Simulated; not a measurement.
# Run report: CH$_{7}$NSSi$_{2}$, single-point calculation

The run: single-point calculation of CH$_{7}$NSSi$_{2}$. Method and program: RKS PBE0-d4/def2-TZVPPP.

The geometry comes from this level: PBE0-D4/def2-TZVP.

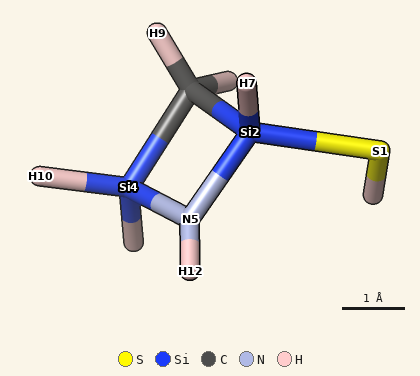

*The structure as given in the input (stick view, seen at a tilt; atoms are numbered from 1 in the order of the input).*

### Input
```yaml
crystal:
  periodic: [false, false, false]
  atoms:
    - {symbol: S, position_ang: [-2.214736, 1.101164, 1.385549]}
    - {symbol: Si, position_ang: [-0.185749, 0.615781, 0.932897]}
    - {symbol: C, position_ang: [0.224050, -1.163607, 0.470166]}
    - {symbol: Si, position_ang: [0.841700, -0.464033, -1.164983]}
    - {symbol: N, position_ang: [0.388754, 1.118695, -0.614781]}
    - {symbol: H, position_ang: [-2.708192, 0.555208, 0.260567]}
    - {symbol: H, position_ang: [0.530597, 1.174752, 2.109202]}
    - {symbol: H, position_ang: [-0.640413, -1.823940, 0.400582]}
    - {symbol: H, position_ang: [0.982015, -1.635483, 1.096257]}
    - {symbol: H, position_ang: [2.298967, -0.637218, -1.417093]}
    - {symbol: H, position_ang: [0.116664, -0.923138, -2.382939]}
    - {symbol: H, position_ang: [0.443344, 2.026619, -1.041324]}
basis:
  gaussian: {orbitals: def2-TZVPPP}
hamiltonian: {xc: {name: PBE0}, dispersion: d4}
output: {forces: true}
```

Machine: 4 threads of AMD EPYC, 15 GiB of memory available, shared host.

Launched with:
```bash
dft run in.yaml --threads 4 --pin off --events-out ev --progress --plain --max-ram 10444MiB
```

### What the program printed
```
Error: [file] can't be read: No such file or directory (os error 2)
```

### Outcome

```csv
quantity,value
outcome,refused by the program
```

The input was spoiled on purpose: basis. The program refused the input: “[file] can't be read: No such file or directory (os error 2)”

The run behind this (12 atoms in its input) lasted 0.05 s of wall time on 4 threads of AMD EPYC 9R45. The machine was shared, so the time is rough. The program was a development build.
